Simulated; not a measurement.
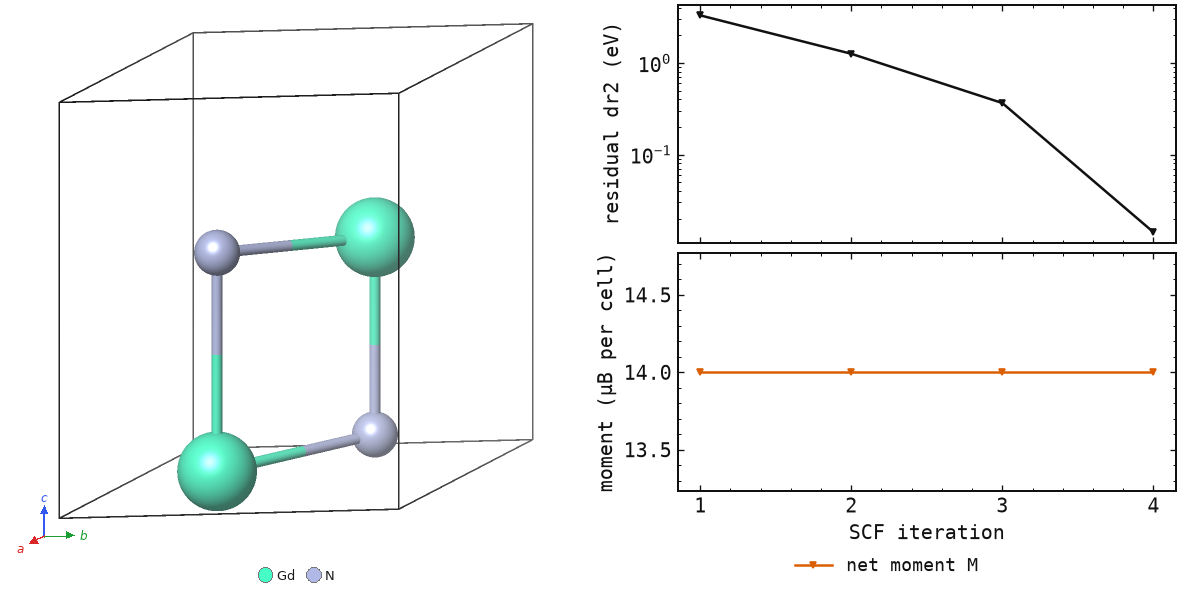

Beside the plot: the structure in its conventional cell.

The plot shows the SCF iterations of a calculation: density residual dr2, magnetic moments. dr2 is the charge part; the magnetisation has a residual of its own.

GdN (4 atoms in the cell), run with an electronic-structure code.

```
crystal:
  lattice:
    - [4.062659287983, 0.0, 0.0]
    - [-2.031329643992, 3.518366150314, 0.0]
    - [0.0, 0.0, 5.0658774164]
  atoms:
    - { symbol: Gd, position: [0.6666666666667, 0.3333333333333, 0.049779617], spin: 7.0 }
    - { symbol: Gd, position: [0.3333333333333, 0.6666666666667, 0.549779617], spin: 7.0 }
    - { symbol: "N", position: [0.6666666666667, 0.3333333333333, 0.575420383] }
    - { symbol: "N", position: [0.3333333333333, 0.6666666666667, 0.075420383] }
  symmetry: { detect: false }
basis:
  ecutwfc: 420
  ecutrho_ratio: 4
kpoints:
  mp_grid: { grid: [10, 10, 8] }
hamiltonian:
  xc: pbe
scf:
  occupations: { method: gaussian, width: 0.05 }
output:
  forces: true
  stress: true
magnetization:
  spin_polarized: true
accuracy: low
```

Run as:
```bash
dft run input.yaml --threads 2 --pin off --max-ram 2662MiB --backend cpu --events-out ev --progress --plain --runs-dir out
```

Q: Was self-consistency reached?

A: It was still iterating, at step 4, when the time limit ended it. The residual is still falling at the last step (down to 0.014).

Q: Read the residual at the first and at the last step drawn.

A: It starts near 3 and ends near 0.014 eV.

Q: What happens to the magnetisation?

A: The net moment stays at 14.0 μB per cell, though in an unconverged run this needn't be final.

The run behind this (4 atoms in its input) was stopped at its time limit after 35 s of wall time on 2 threads of Arm Neoverse V2, with a peak memory of 1.5 GiB. The host was shared with other jobs. The program was a development build.
